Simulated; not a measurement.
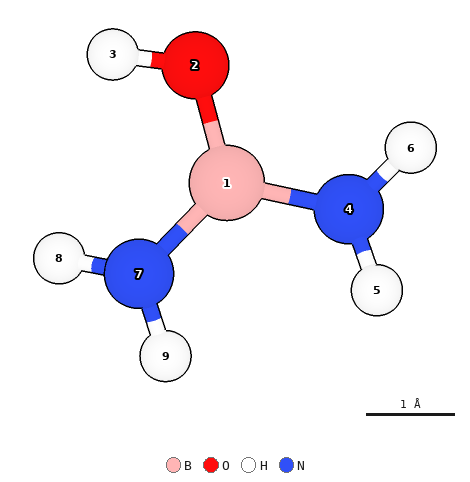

*The structure as given in the input (ball-and-stick view, seen on its broad side; atoms are numbered from 1 in the order of the input).*

## Molecular dynamics of BN₂H₅O (part 1 of 3)

BN₂H₅O, computed with RKS revPBE-D4/def2-SVP.

It belongs to a series of runs on one base structure; here: dynamics from the last frame of an earlier run. Figures and captions count atoms from 1; the log counts them from 0 in places.

## Input
```yaml
crystal:
  periodic: [false, false, false]
  atoms:
    - { symbol: B, position_ang: [-0.017829, -0.0177, -0.050922] }
    - { symbol: O, position_ang: [0.020623, -0.003124, 1.34022] }
    - { symbol: H, position_ang: [-0.85026, -0.164735, 1.727183] }
    - { symbol: "N", position_ang: [1.23475, 0.127288, -0.734832] }
    - { symbol: H, position_ang: [1.276315, -0.156281, -1.717017] }
    - { symbol: H, position_ang: [2.112838, -0.128701, -0.264332] }
    - { symbol: "N", position_ang: [-1.27793, -0.16581, -0.762143] }
    - { symbol: H, position_ang: [-2.099124, 0.231625, -0.329081] }
    - { symbol: H, position_ang: [-1.253428, 0.040038, -1.748312] }
basis:
  gaussian: { orbitals: def2-SVP }
hamiltonian:
  xc: revpbe
  dispersion: d4
md:
  timestep: 0.5
  n_steps: 100
  ensemble: nve
  temperature: 1000.0
  initial_velocities: maxwell_boltzmann
  seed: 864170
```

Run on 1 thread of Arm Neoverse V2, 24 GiB of memory available, shared host.

Launched with:
```bash
dft run input.yaml --threads 1 --pin off --max-ram 2048MiB --backend cpu --events-out ev --progress --plain --runs-dir out
```

## What the program printed
```
Engine: dft, aarch64-unknown-linux-gnu
Functional definition: revPBE
  parameter kappa = 1.245
  parameter beta = 0.06672455060314922
  exchange = pbe_x(kappa = kappa, mu = beta*pi^2/3)
  correlation = pbe_c(beta = beta)
931 factors; their error is unknown
mean field evaluation 1: about -5767.9276 eV, gradient 8.6e1 eV
mean field evaluation 2: about -5743.9103 eV, gradient 1.3e2 eV
mean field evaluation 4: about -5782.0755 eV, gradient 8.0e0 eV
mean field evaluation 8: about -5782.2013 eV, gradient 1.4e-1 eV
mean field evaluation 16: about -5782.1639 eV, gradient 5.4e-5 eV
mean field -5782.16392416 eV, -212.4906049213 hartree, gradient 5.4e-5 eV, S^2 0.000000; 0 other end points of the search recorded, 0 dependent functions left out
the calculation of the forces begins
reference -5782.16396515 eV, -212.4906064276 hartree; 16, 16 occupied and 65, 65 virtual orbitals, 931 factors
md step     0: t =     0.00 fs  T =  1000.0 K  F+E_penalty+E_count = -5782.60756903 eV  E_kin = 0.904820 eV  conserved = -5781.70274904 eV  (26 SCF iters)
these checks for a lower state are left out or cut short: starts, cluster_reference, orbital_swaps, neighbouring_geometries, increment
931 factors; their error is unknown
mean field -5782.14685091 eV, -212.4899774911 hartree, gradient 2.4e-5 eV, S^2 0.000000; 0 other end points of the search recorded, 0 dependent functions left out
the calculation of the forces begins
reference -5782.14689173 eV, -212.4899789911 hartree; 16, 16 occupied and 65, 65 virtual orbitals, 931 factors
md step     1: t =     0.50 fs  T =   981.9 K  F+E_penalty+E_count = -5782.59077265 eV  E_kin = 0.888455 eV  conserved = -5781.70231725 eV  (28 SCF iters, 3 dispersion substeps)
[... from here on the SCF iterations and repeated set-up lines of each step are left out, up to the last step ...]
md step     2: t =     1.00 fs  T =   917.1 K  F+E_penalty+E_count = -5782.53050718 eV  E_kin = 0.829817 eV  conserved = -5781.70068971 eV  (29 SCF iters, 3 dispersion substeps)
md step     3: t =     1.50 fs  T =   832.3 K  F+E_penalty+E_count = -5782.45161357 eV  E_kin = 0.753041 eV  conserved = -5781.69857220 eV  (29 SCF iters, 3 dispersion substeps)
md step     4: t =     2.00 fs  T =   761.4 K  F+E_penalty+E_count = -5782.38610248 eV  E_kin = 0.688970 eV  conserved = -5781.69713265 eV  (29 SCF iters, 3 dispersion substeps)
md step     5: t =     2.50 fs  T =   727.8 K  F+E_penalty+E_count = -5782.35574565 eV  E_kin = 0.658533 eV  conserved = -5781.69721275 eV  (29 SCF iters, 3 dispersion substeps)
md step     6: t =     3.00 fs  T =   730.8 K  F+E_penalty+E_count = -5782.35980799 eV  E_kin = 0.661210 eV  conserved = -5781.69859848 eV  (29 SCF iters, 3 dispersion substeps)
md step     7: t =     3.50 fs  T =   749.1 K  F+E_penalty+E_count = -5782.37801713 eV  E_kin = 0.677773 eV  conserved = -5781.70024388 eV  (29 SCF iters, 3 dispersion substeps)
md step     8: t =     4.00 fs  T =   756.5 K  F+E_penalty+E_count = -5782.38565849 eV  E_kin = 0.684460 eV  conserved = -5781.70119865 eV  (29 SCF iters, 3 dispersion substeps)
md step     9: t =     4.50 fs  T =   736.8 K  F+E_penalty+E_count = -5782.36783212 eV  E_kin = 0.666645 eV  conserved = -5781.70118670 eV  (29 SCF iters, 3 dispersion substeps)
md step    10: t =     5.00 fs  T =   689.4 K  F+E_penalty+E_count = -5782.32423546 eV  E_kin = 0.623769 eV  conserved = -5781.70046651 eV  (31 SCF iters, 3 dispersion substeps)
md step    11: t =     5.50 fs  T =   626.0 K  F+E_penalty+E_count = -5782.26582649 eV  E_kin = 0.566397 eV  conserved = -5781.69942985 eV  (30 SCF iters, 3 dispersion substeps)
md step    12: t =     6.00 fs  T =   564.3 K  F+E_penalty+E_count = -5782.20893295 eV  E_kin = 0.510548 eV  conserved = -5781.69838461 eV  (30 SCF iters, 3 dispersion substeps)
md step    13: t =     6.50 fs  T =   522.3 K  F+E_penalty+E_count = -5782.17018011 eV  E_kin = 0.472602 eV  conserved = -5781.69757832 eV  (31 SCF iters, 3 dispersion substeps)
md step    14: t =     7.00 fs  T =   513.9 K  F+E_penalty+E_count = -5782.16224839 eV  E_kin = 0.464972 eV  conserved = -5781.69727661 eV  (29 SCF iters, 3 dispersion substeps)
md step    15: t =     7.50 fs  T =   543.7 K  F+E_penalty+E_count = -5782.18962652 eV  E_kin = 0.491923 eV  conserved = -5781.69770350 eV  (29 SCF iters, 3 dispersion substeps)
md step    16: t =     8.00 fs  T =   604.0 K  F+E_penalty+E_count = -5782.24536039 eV  E_kin = 0.546513 eV  conserved = -5781.69884739 eV  (30 SCF iters, 3 dispersion substeps)
md step    17: t =     8.50 fs  T =   675.5 K  F+E_penalty+E_count = -5782.31151816 eV  E_kin = 0.611167 eV  conserved = -5781.70035071 eV  (27 SCF iters, 3 dispersion substeps)
md step    18: t =     9.00 fs  T =   732.9 K  F+E_penalty+E_count = -5782.36482244 eV  E_kin = 0.663184 eV  conserved = -5781.70163864 eV  (29 SCF iters, 3 dispersion substeps)
md step    19: t =     9.50 fs  T =   755.2 K  F+E_penalty+E_count = -5782.38553124 eV  E_kin = 0.683358 eV  conserved = -5781.70217370 eV  (29 SCF iters, 3 dispersion substeps)
md step    20: t =    10.00 fs  T =   733.9 K  F+E_penalty+E_count = -5782.36574301 eV  E_kin = 0.664082 eV  conserved = -5781.70166145 eV  (29 SCF iters, 3 dispersion substeps)
md step    21: t =    10.50 fs  T =   678.1 K  F+E_penalty+E_count = -5782.31379144 eV  E_kin = 0.613578 eV  conserved = -5781.70021333 eV  (29 SCF iters, 3 dispersion substeps)
md step    22: t =    11.00 fs  T =   611.9 K  F+E_penalty+E_count = -5782.25214145 eV  E_kin = 0.553670 eV  conserved = -5781.69847108 eV  (29 SCF iters, 3 dispersion substeps)
md step    23: t =    11.50 fs  T =   563.5 K  F+E_penalty+E_count = -5782.20730333 eV  E_kin = 0.509875 eV  conserved = -5781.69742807 eV  (29 SCF iters, 3 dispersion substeps)
md step    24: t =    12.00 fs  T =   549.6 K  F+E_penalty+E_count = -5782.19502199 eV  E_kin = 0.497274 eV  conserved = -5781.69774791 eV  (28 SCF iters, 3 dispersion substeps)
md step    25: t =    12.50 fs  T =   565.3 K  F+E_penalty+E_count = -5782.21066610 eV  E_kin = 0.511518 eV  conserved = -5781.69914855 eV  (28 SCF iters, 3 dispersion substeps)
md step    26: t =    13.00 fs  T =   588.6 K  F+E_penalty+E_count = -5782.23327058 eV  E_kin = 0.532616 eV  conserved = -5781.70065416 eV  (29 SCF iters, 3 dispersion substeps)
md step    27: t =    13.50 fs  T =   594.9 K  F+E_penalty+E_count = -5782.23971599 eV  E_kin = 0.538274 eV  conserved = -5781.70144226 eV  (29 SCF iters, 3 dispersion substeps)
md step    28: t =    14.00 fs  T =   570.1 K  F+E_penalty+E_count = -5782.21719814 eV  E_kin = 0.515875 eV  conserved = -5781.70132302 eV  (30 SCF iters, 3 dispersion substeps)
md step    29: t =    14.50 fs  T =   515.2 K  F+E_penalty+E_count = -5782.16676323 eV  E_kin = 0.466198 eV  conserved = -5781.70056571 eV  (31 SCF iters, 3 dispersion substeps)
md step    30: t =    15.00 fs  T =   442.4 K  F+E_penalty+E_count = -5782.09979311 eV  E_kin = 0.400268 eV  conserved = -5781.69952551 eV  (30 SCF iters, 3 dispersion substeps)
md step    31: t =    15.50 fs  T =   369.3 K  F+E_penalty+E_count = -5782.03264283 eV  E_kin = 0.334174 eV  conserved = -5781.69846903 eV  (30 SCF iters, 3 dispersion substeps)
md step    32: t =    16.00 fs  T =   314.5 K  F+E_penalty+E_count = -5781.98217115 eV  E_kin = 0.284545 eV  conserved = -5781.69762618 eV  (30 SCF iters, 3 dispersion substeps)
md step    33: t =    16.50 fs  T =   292.3 K  F+E_penalty+E_count = -5781.96174659 eV  E_kin = 0.264476 eV  conserved = -5781.69727090 eV  (31 SCF iters, 3 dispersion substeps)
md step    34: t =    17.00 fs  T =   308.6 K  F+E_penalty+E_count = -5781.97684934 eV  E_kin = 0.279206 eV  conserved = -5781.69764341 eV  (31 SCF iters, 3 dispersion substeps)
md step    35: t =    17.50 fs  T =   356.8 K  F+E_penalty+E_count = -5782.02155186 eV  E_kin = 0.322817 eV  conserved = -5781.69873514 eV  (31 SCF iters, 3 dispersion substeps)
md step    36: t =    18.00 fs  T =   418.6 K  F+E_penalty+E_count = -5782.07891063 eV  E_kin = 0.378729 eV  conserved = -5781.70018183 eV  (27 SCF iters, 3 dispersion substeps)
md step    37: t =    18.50 fs  T =   470.0 K  F+E_penalty+E_count = -5782.12666460 eV  E_kin = 0.425241 eV  conserved = -5781.70142370 eV  (31 SCF iters, 3 dispersion substeps)
md step    38: t =    19.00 fs  T =   490.6 K  F+E_penalty+E_count = -5782.14586651 eV  E_kin = 0.443882 eV  conserved = -5781.70198496 eV  (29 SCF iters, 3 dispersion substeps)
md step    39: t =    19.50 fs  T =   471.5 K  F+E_penalty+E_count = -5782.12830121 eV  E_kin = 0.426660 eV  conserved = -5781.70164170 eV  (29 SCF iters, 3 dispersion substeps)
md step    40: t =    20.00 fs  T =   419.4 K  F+E_penalty+E_count = -5782.07997095 eV  E_kin = 0.379504 eV  conserved = -5781.70046652 eV  (29 SCF iters, 3 dispersion substeps)
md step    41: t =    20.50 fs  T =   354.6 K  F+E_penalty+E_count = -5782.01970020 eV  E_kin = 0.320817 eV  conserved = -5781.69888274 eV  (29 SCF iters, 3 dispersion substeps)
md step    42: t =    21.00 fs  T =   303.4 K  F+E_penalty+E_count = -5781.97216036 eV  E_kin = 0.274505 eV  conserved = -5781.69765501 eV  (29 SCF iters, 3 dispersion substeps)
md step    43: t =    21.50 fs  T =   285.8 K  F+E_penalty+E_count = -5781.95607216 eV  E_kin = 0.258560 eV  conserved = -5781.69751206 eV  (31 SCF iters, 3 dispersion substeps)
md step    44: t =    22.00 fs  T =   303.9 K  F+E_penalty+E_count = -5781.97346955 eV  E_kin = 0.274937 eV  conserved = -5781.69853219 eV  (31 SCF iters, 3 dispersion substeps)
md step    45: t =    22.50 fs  T =   341.1 K  F+E_penalty+E_count = -5782.00863053 eV  E_kin = 0.308610 eV  conserved = -5781.70002069 eV  (30 SCF iters, 3 dispersion substeps)
md step    46: t =    23.00 fs  T =   372.6 K  F+E_penalty+E_count = -5782.03826065 eV  E_kin = 0.337154 eV  conserved = -5781.70110711 eV  (29 SCF iters, 3 dispersion substeps)
md step    47: t =    23.50 fs  T =   379.3 K  F+E_penalty+E_count = -5782.04459380 eV  E_kin = 0.343240 eV  conserved = -5781.70135426 eV  (29 SCF iters, 3 dispersion substeps)
md step    48: t =    24.00 fs  T =   355.6 K  F+E_penalty+E_count = -5782.02254433 eV  E_kin = 0.321718 eV  conserved = -5781.70082671 eV  (28 SCF iters, 3 dispersion substeps)
md step    49: t =    24.50 fs  T =   308.9 K  F+E_penalty+E_count = -5781.97934679 eV  E_kin = 0.279525 eV  conserved = -5781.69982214 eV  (31 SCF iters, 3 dispersion substeps)
md step    50: t =    25.00 fs  T =   255.9 K  F+E_penalty+E_count = -5781.93019520 eV  E_kin = 0.231521 eV  conserved = -5781.69867408 eV  (31 SCF iters, 3 dispersion substeps)
md step    51: t =    25.50 fs  T =   215.7 K  F+E_penalty+E_count = -5781.89286047 eV  E_kin = 0.195132 eV  conserved = -5781.69772886 eV  (32 SCF iters, 3 dispersion substeps)
md step    52: t =    26.00 fs  T =   204.1 K  F+E_penalty+E_count = -5781.88201227 eV  E_kin = 0.184681 eV  conserved = -5781.69733148 eV  (32 SCF iters, 3 dispersion substeps)
md step    53: t =    26.50 fs  T =   227.8 K  F+E_penalty+E_count = -5781.90382609 eV  E_kin = 0.206153 eV  conserved = -5781.69767348 eV  (31 SCF iters, 3 dispersion substeps)
md step    54: t =    27.00 fs  T =   281.4 K  F+E_penalty+E_count = -5781.95319160 eV  E_kin = 0.254582 eV  conserved = -5781.69860920 eV  (27 SCF iters, 3 dispersion substeps)
md step    55: t =    27.50 fs  T =   349.6 K  F+E_penalty+E_count = -5782.01602704 eV  E_kin = 0.316331 eV  conserved = -5781.69969623 eV  (31 SCF iters, 3 dispersion substeps)
md step    56: t =    28.00 fs  T =   414.9 K  F+E_penalty+E_count = -5782.07594693 eV  E_kin = 0.375448 eV  conserved = -5781.70049857 eV  (30 SCF iters, 3 dispersion substeps)
md step    57: t =    28.50 fs  T =   464.2 K  F+E_penalty+E_count = -5782.12087666 eV  E_kin = 0.420017 eV  conserved = -5781.70085940 eV  (31 SCF iters, 3 dispersion substeps)
md step    58: t =    29.00 fs  T =   491.7 K  F+E_penalty+E_count = -5782.14570761 eV  E_kin = 0.444862 eV  conserved = -5781.70084554 eV  (30 SCF iters, 3 dispersion substeps)
md step    59: t =    29.50 fs  T =   498.7 K  F+E_penalty+E_count = -5782.15165993 eV  E_kin = 0.451193 eV  conserved = -5781.70046660 eV  (30 SCF iters, 3 dispersion substeps)
md step    60: t =    30.00 fs  T =   493.3 K  F+E_penalty+E_count = -5782.14600934 eV  E_kin = 0.446364 eV  conserved = -5781.69964508 eV  (29 SCF iters, 3 dispersion substeps)
md step    61: t =    30.50 fs  T =   490.5 K  F+E_penalty+E_count = -5782.14242763 eV  E_kin = 0.443832 eV  conserved = -5781.69859529 eV  (29 SCF iters, 3 dispersion substeps)
md step    62: t =    31.00 fs  T =   507.3 K  F+E_penalty+E_count = -5782.15704261 eV  E_kin = 0.459050 eV  conserved = -5781.69799241 eV  (29 SCF iters, 3 dispersion substeps)
md step    63: t =    31.50 fs  T =   552.7 K  F+E_penalty+E_count = -5782.19849846 eV  E_kin = 0.500081 eV  conserved = -5781.69841703 eV  (30 SCF iters, 3 dispersion substeps)
md step    64: t =    32.00 fs  T =   619.1 K  F+E_penalty+E_count = -5782.25986555 eV  E_kin = 0.560178 eV  conserved = -5781.69968771 eV  (29 SCF iters, 3 dispersion substeps)
md step    65: t =    32.50 fs  T =   685.7 K  F+E_penalty+E_count = -5782.32143950 eV  E_kin = 0.620445 eV  conserved = -5781.70099443 eV  (29 SCF iters, 3 dispersion substeps)
md step    66: t =    33.00 fs  T =   730.5 K  F+E_penalty+E_count = -5782.36261422 eV  E_kin = 0.660994 eV  conserved = -5781.70162025 eV  (29 SCF iters, 3 dispersion substeps)
md step    67: t =    33.50 fs  T =   742.0 K  F+E_penalty+E_count = -5782.37277976 eV  E_kin = 0.671403 eV  conserved = -5781.70137725 eV  (30 SCF iters, 3 dispersion substeps)
md step    68: t =    34.00 fs  T =   723.0 K  F+E_penalty+E_count = -5782.35465332 eV  E_kin = 0.654144 eV  conserved = -5781.70050935 eV  (28 SCF iters, 3 dispersion substeps)
md step    69: t =    34.50 fs  T =   686.9 K  F+E_penalty+E_count = -5782.32093883 eV  E_kin = 0.621519 eV  conserved = -5781.69942023 eV  (30 SCF iters, 3 dispersion substeps)
md step    70: t =    35.00 fs  T =   651.7 K  F+E_penalty+E_count = -5782.28816139 eV  E_kin = 0.589654 eV  conserved = -5781.69850731 eV  (30 SCF iters, 3 dispersion substeps)
md step    71: t =    35.50 fs  T =   632.5 K  F+E_penalty+E_count = -5782.27039795 eV  E_kin = 0.572320 eV  conserved = -5781.69807821 eV  (31 SCF iters, 3 dispersion substeps)
md step    72: t =    36.00 fs  T =   636.8 K  F+E_penalty+E_count = -5782.27446725 eV  E_kin = 0.576217 eV  conserved = -5781.69824985 eV  (30 SCF iters, 3 dispersion substeps)
md step    73: t =    36.50 fs  T =   662.3 K  F+E_penalty+E_count = -5782.29815885 eV  E_kin = 0.599288 eV  conserved = -5781.69887063 eV  (29 SCF iters, 3 dispersion substeps)
md step    74: t =    37.00 fs  T =   699.5 K  F+E_penalty+E_count = -5782.33250883 eV  E_kin = 0.632905 eV  conserved = -5781.69960406 eV  (29 SCF iters, 3 dispersion substeps)
md step    75: t =    37.50 fs  T =   736.7 K  F+E_penalty+E_count = -5782.36675383 eV  E_kin = 0.666572 eV  conserved = -5781.70018180 eV  (29 SCF iters, 3 dispersion substeps)
md step    76: t =    38.00 fs  T =   764.5 K  F+E_penalty+E_count = -5782.39230658 eV  E_kin = 0.691719 eV  conserved = -5781.70058777 eV  (28 SCF iters, 3 dispersion substeps)
md step    77: t =    38.50 fs  T =   776.2 K  F+E_penalty+E_count = -5782.40325615 eV  E_kin = 0.702351 eV  conserved = -5781.70090543 eV  (28 SCF iters, 3 dispersion substeps)
md step    78: t =    39.00 fs  T =   767.7 K  F+E_penalty+E_count = -5782.39558062 eV  E_kin = 0.694611 eV  conserved = -5781.70096940 eV  (28 SCF iters, 3 dispersion substeps)
md step    79: t =    39.50 fs  T =   739.6 K  F+E_penalty+E_count = -5782.36963581 eV  E_kin = 0.669238 eV  conserved = -5781.70039765 eV  (28 SCF iters, 3 dispersion substeps)
md step    80: t =    40.00 fs  T =   702.8 K  F+E_penalty+E_count = -5782.33509276 eV  E_kin = 0.635903 eV  conserved = -5781.69918945 eV  (28 SCF iters, 3 dispersion substeps)
md step    81: t =    40.50 fs  T =   676.5 K  F+E_penalty+E_count = -5782.31018746 eV  E_kin = 0.612086 eV  conserved = -5781.69810120 eV  (28 SCF iters, 3 dispersion substeps)
md step    82: t =    41.00 fs  T =   677.0 K  F+E_penalty+E_count = -5782.31061327 eV  E_kin = 0.612560 eV  conserved = -5781.69805303 eV  (28 SCF iters, 3 dispersion substeps)
md step    83: t =    41.50 fs  T =   704.4 K  F+E_penalty+E_count = -5782.33653358 eV  E_kin = 0.637382 eV  conserved = -5781.69915173 eV  (28 SCF iters, 3 dispersion substeps)
md step    84: t =    42.00 fs  T =   741.1 K  F+E_penalty+E_count = -5782.37113059 eV  E_kin = 0.670550 eV  conserved = -5781.70058033 eV  (28 SCF iters, 3 dispersion substeps)
md step    85: t =    42.50 fs  T =   763.6 K  F+E_penalty+E_count = -5782.39234622 eV  E_kin = 0.690935 eV  conserved = -5781.70141129 eV  (28 SCF iters, 3 dispersion substeps)
md step    86: t =    43.00 fs  T =   757.5 K  F+E_penalty+E_count = -5782.38665433 eV  E_kin = 0.685365 eV  conserved = -5781.70128908 eV  (28 SCF iters, 3 dispersion substeps)
md step    87: t =    43.50 fs  T =   723.3 K  F+E_penalty+E_count = -5782.35486534 eV  E_kin = 0.654421 eV  conserved = -5781.70044437 eV  (28 SCF iters, 3 dispersion substeps)
md step    88: t =    44.00 fs  T =   673.9 K  F+E_penalty+E_count = -5782.30910681 eV  E_kin = 0.609734 eV  conserved = -5781.69937319 eV  (28 SCF iters, 3 dispersion substeps)
md step    89: t =    44.50 fs  T =   626.5 K  F+E_penalty+E_count = -5782.26541830 eV  E_kin = 0.566857 eV  conserved = -5781.69856136 eV  (27 SCF iters, 3 dispersion substeps)
md step    90: t =    45.00 fs  T =   594.6 K  F+E_penalty+E_count = -5782.23628633 eV  E_kin = 0.537981 eV  conserved = -5781.69830574 eV  (28 SCF iters, 3 dispersion substeps)
md step    91: t =    45.50 fs  T =   583.0 K  F+E_penalty+E_count = -5782.22606396 eV  E_kin = 0.527469 eV  conserved = -5781.69859469 eV  (28 SCF iters, 3 dispersion substeps)
md step    92: t =    46.00 fs  T =   587.9 K  F+E_penalty+E_count = -5782.23109429 eV  E_kin = 0.531978 eV  conserved = -5781.69911653 eV  (28 SCF iters, 3 dispersion substeps)
md step    93: t =    46.50 fs  T =   602.1 K  F+E_penalty+E_count = -5782.24424720 eV  E_kin = 0.544756 eV  conserved = -5781.69949132 eV  (28 SCF iters, 3 dispersion substeps)
md step    94: t =    47.00 fs  T =   619.7 K  F+E_penalty+E_count = -5782.26032280 eV  E_kin = 0.560696 eV  conserved = -5781.69962706 eV  (27 SCF iters, 3 dispersion substeps)
md step    95: t =    47.50 fs  T =   638.2 K  F+E_penalty+E_count = -5782.27725990 eV  E_kin = 0.577431 eV  conserved = -5781.69982858 eV  (28 SCF iters, 3 dispersion substeps)
md step    96: t =    48.00 fs  T =   653.8 K  F+E_penalty+E_count = -5782.29193076 eV  E_kin = 0.591567 eV  conserved = -5781.70036392 eV  (28 SCF iters, 3 dispersion substeps)
md step    97: t =    48.50 fs  T =   658.5 K  F+E_penalty+E_count = -5782.29675626 eV  E_kin = 0.595851 eV  conserved = -5781.70090572 eV  (28 SCF iters, 3 dispersion substeps)
md step    98: t =    49.00 fs  T =   645.2 K  F+E_penalty+E_count = -5782.28455658 eV  E_kin = 0.583826 eV  conserved = -5781.70073051 eV  (28 SCF iters, 3 dispersion substeps)
md step    99: t =    49.50 fs  T =   617.6 K  F+E_penalty+E_count = -5782.25848146 eV  E_kin = 0.558827 eV  conserved = -5781.69965427 eV  (28 SCF iters, 3 dispersion substeps)
these checks for a lower state are left out or cut short: starts, cluster_reference, orbital_swaps, neighbouring_geometries, increment
931 factors; their error is unknown
mean field -5781.79236183 eV, -212.4769502575 hartree, gradient 1.7e-5 eV, S^2 0.000000; 0 other end points of the search recorded, 0 dependent functions left out
the calculation of the forces begins
reference -5781.79240258 eV, -212.4769517550 hartree; 16, 16 occupied and 65, 65 virtual orbitals, 931 factors
931 factors; their error is unknown
mean field -5781.79236183 eV, -212.4769502575 hartree, gradient 1.7e-5 eV, S^2 0.000000; 1 other end points of the search recorded, 0 dependent functions left out
the calculation of the forces begins
reference -5781.79240258 eV, -212.4769517550 hartree; 16, 16 occupied and 65, 65 virtual orbitals, 931 factors
md step   100: t =    50.00 fs  T =   592.0 K  F+E_penalty+E_count = -5782.23416452 eV  E_kin = 0.535672 eV  conserved = -5781.69849264 eV  (27 SCF iters, 3 dispersion substeps)
```

Run time: the revPBE-D4/def2-SVP dynamics run behind this (9 atoms in its input) took 3 min on one thread of Arm Neoverse V2. The machine was shared, and the program was a development build.
